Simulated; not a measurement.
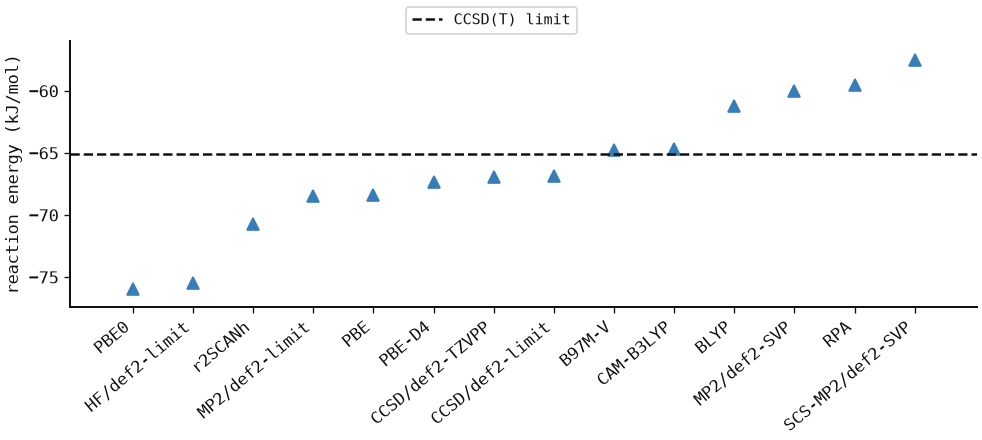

Electronic reaction energy of CH₆InNOS (C[O][In]([NH2])[SH]) + H₂S (S) → InNH₄S₂ ([NH2][In]([SH])[SH]) + CH₄O (CO) (SMILES in brackets) at several levels (functionals in def2-TZVPP unless a basis is named), isolated molecules at PBE0-D4 triple-zeta geometries, minima by their frequencies, no zero-point or thermal terms. The line is frozen-core CCSD(T) at the basis limit (MP2 extrapolated from triple and quadruple zeta, plus CCSD(T) less MP2 in a smaller set). RPA holds a correlation term that converges slowly with the basis, so part of the distance to the limit is basis error. No dispersion term is added to PBE0, r2SCANh, PBE, CAM-B3LYP and BLYP. The distance of CCSD/def2-TZVPP, MP2/def2-SVP and SCS-MP2/def2-SVP to the limit includes basis error. Core potentials past Kr.

**What do zero-point energy and temperature add?**

Zero-point change 11.0 kJ/mol; at 298.15 K and 1 bar the CCSD(T) limit plus thermal terms gives an enthalpy of reaction of −56.0 and a free energy of −57.0 kJ/mol (harmonic PBE0-D4 modes, ideal gas).

**Give the values.**

| level | kJ/mol | less CCSD(T) limit |
| --- | --- | --- |
| PBE0 | −76.0 | −10.9 |
| HF/def2-limit | −75.5 | −10.4 |
| r2SCANh | −70.7 | −5.7 |
| MP2/def2-limit | −68.5 | −3.4 |
| PBE | −68.4 | −3.3 |
| PBE-D4 | −67.3 | −2.3 |
| CCSD/def2-TZVPP | −67.0 | −1.9 |
| CCSD/def2-limit | −66.9 | −1.8 |
| B97M-V | −64.8 | 0.3 |
| CAM-B3LYP | −64.7 | 0.4 |
| BLYP | −61.2 | 3.9 |
| MP2/def2-SVP | −60.0 | 5.0 |
| RPA | −59.5 | 5.6 |
| SCS-MP2/def2-SVP | −57.5 | 7.6 |
| CCSD(T) limit | −65.1 | 0.0 |

Known limits of this run: outer-core shells are correlated without core-valence functions, which makes the correlated values less sure; spin-orbit coupling is left out, and with In it can shift these values; one conformer of each flexible molecule.
